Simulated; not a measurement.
```sh
dft run in.yaml --threads 2 --pin off --events-out ev --progress --plain --max-ram 4352MiB
```

```yaml
crystal:
  periodic: [false, false, false]
  atoms:
    - {symbol: C, position_ang: [0.397788, 1.871864, -1.514822]}
    - {symbol: C, position_ang: [0.018788, 0.655676, -1.039953]}
    - {symbol: C, position_ang: [0.142536, 0.302352, 0.356537]}
    - {symbol: C, position_ang: [-0.194366, -0.859272, 0.946554]}
    - {symbol: H, position_ang: [0.204583, 1.898637, -2.610429]}
    - {symbol: H, position_ang: [0.563444, 1.102228, 0.968182]}
    - {symbol: H, position_ang: [-0.408728, -0.157294, -1.659246]}
    - {symbol: H, position_ang: [-0.616920, -1.681556, 0.372874]}
    - {symbol: H, position_ang: [-0.058511, -1.020929, 2.011612]}
basis:
  gaussian: {orbitals: "def2-TZVPPD.json"}
total_charge: -1
hamiltonian: {xc: r2scan, dispersion: d4}
```

Work out the structure from the coordinates.

It has 9 atoms: 4 carbon and 5 hydrogen (C₄H₅⁻). The point group is Cs. All atoms lie on one plane. Coordination: 1 C bent; 3 C trigonal planar.

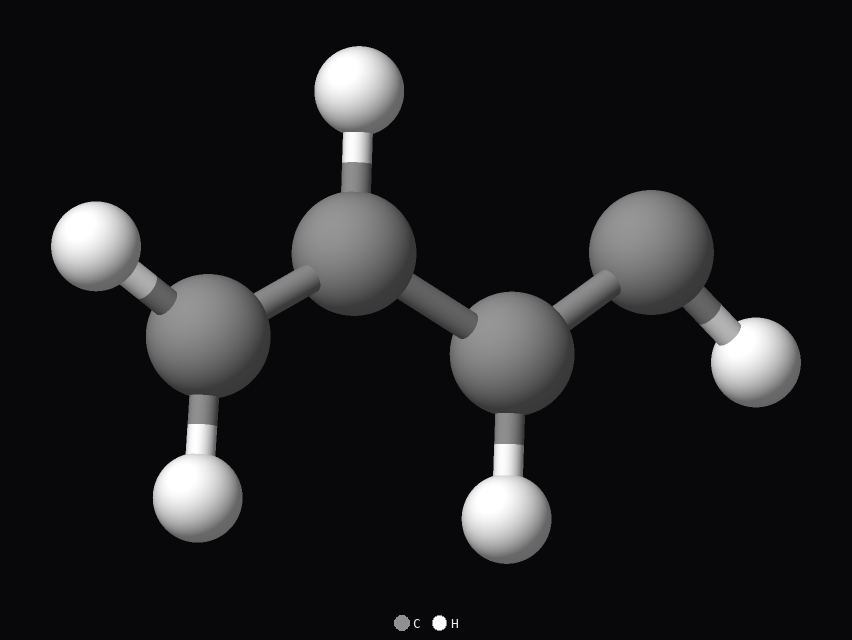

Run time: the r2SCAN-D4/def2-TZVPPD run behind this (9 atoms in its input) took 2.4 s (wall time) on 2 threads of Intel Xeon 6975P-C. The host was shared with other jobs. The program was a development build.
